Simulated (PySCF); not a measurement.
# C₄H₁₁O₃PSi₂: what the fields show

Input file:

```
{"job": {"kind": "nmr", "xc": "PBE0", "basis": "pcSseg-1"}, "charge": 0, "multiplicity": 1}
C      2.707321     0.186990    -0.961209
O      1.321220    -0.091833    -1.093588
C      0.478461     0.671135    -0.394986
O      0.850619     1.568999     0.334153
C     -0.942430     0.317512    -0.562482
Si    -1.198517    -1.508213    -0.011267
P      0.371258    -2.625186    -1.149225
Si    -1.850462     1.652272     0.444211
C     -0.941319     1.576957     2.130495
O     -0.714076     0.535511     2.696029
H      2.975693     0.287490     0.092267
H      3.229333    -0.651530    -1.415176
H      2.951530     1.116818    -1.479018
H     -1.185842     0.330727    -1.625629
H     -2.523383    -1.892910    -0.517231
H     -1.158935    -1.669281     1.438436
H     -0.141579    -3.878762    -0.845468
H      1.276317    -2.688880    -0.103072
H     -1.682526     2.980036    -0.141758
H     -3.257157     1.276729     0.588233
H     -0.574447     2.522362     2.575815
```

Launched as:

```sh
OMP_NUM_THREADS=1 python probes_run.py task.json out
```

Geometry: GFN2-xTB.

These are results of PBE0/pcSseg-1, SCF density, gas phase, non-relativistic (PySCF), not measurements.

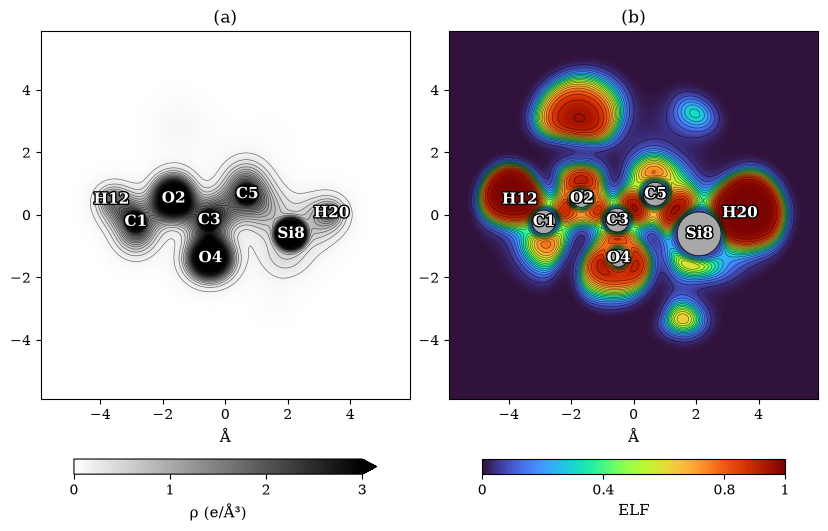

Figure 1. (a) total electron density; (b) ELF on the plane of atoms C1, O2 and C3. Grey discs cover the atomic cores in the ELF map.

> What does the map show?

- Atoms in the plane: C, O, Si and H.
- C–O (1.22 Å): ρ is about 3.3 e/Å³ halfway; the ELF peaks at about 0.85 between the atoms; a short, multiple covalent bond.
- C–C (1.47 Å): ρ at the midpoint is about 1.8 e/Å³; the ELF peaks at about 0.95 between the atoms: localised, covalent bonding.
- C–Si (1.90 Å): ρ at the midpoint is about 0.9 e/Å³; the ELF peaks at about 0.95 between the atoms, as expected for localised, covalent bonding.
- C–H (1.09 Å): ρ at the midpoint is about 2.1 e/Å³; the ELF climbs to about 1 towards the hydrogen, as it does in any bond to H: a covalent bond by its length.
- C–O (1.33 Å): the density is about 2.5 e/Å³ at the midpoint; the ELF peaks at about 0.90 between the atoms: a polar covalent bond.
- The ELF also peaks beside O4, away from the bonds: lone-pair regions.

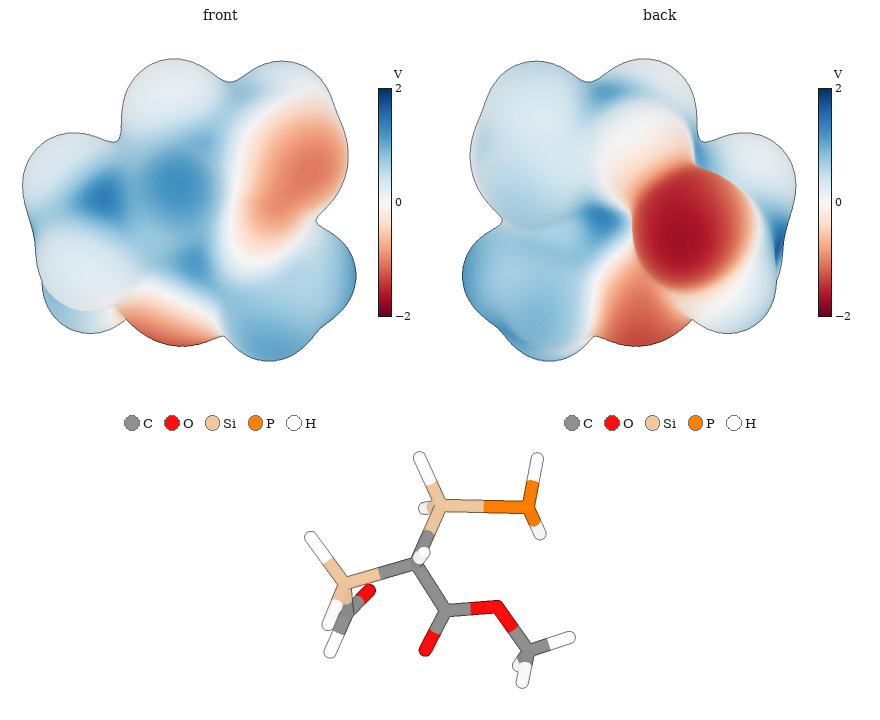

Figure 2. The electrostatic potential painted on the density surface at 0.002 e/bohr³, seen from the front and from behind; red is negative and blue positive. The bare structure is drawn below in the same view.

> Describe the electrostatic potential map.

The most negative region (about −1.7 V) lies over O10, the most positive (about +1.4 V) over Si8. O10 is a likely acceptor of a hydrogen bond.

> How polar is the molecule by this calculation?

Its dipole moment is 1.90 D.

The PBE0/pcSseg-1 NMR shielding run behind this (21 atoms in its input) took 3.3 min (wall time) on one thread of Intel Xeon at 2.5 GHz, with a peak memory of 1.1 GiB. The host was shared, so the time is rough.
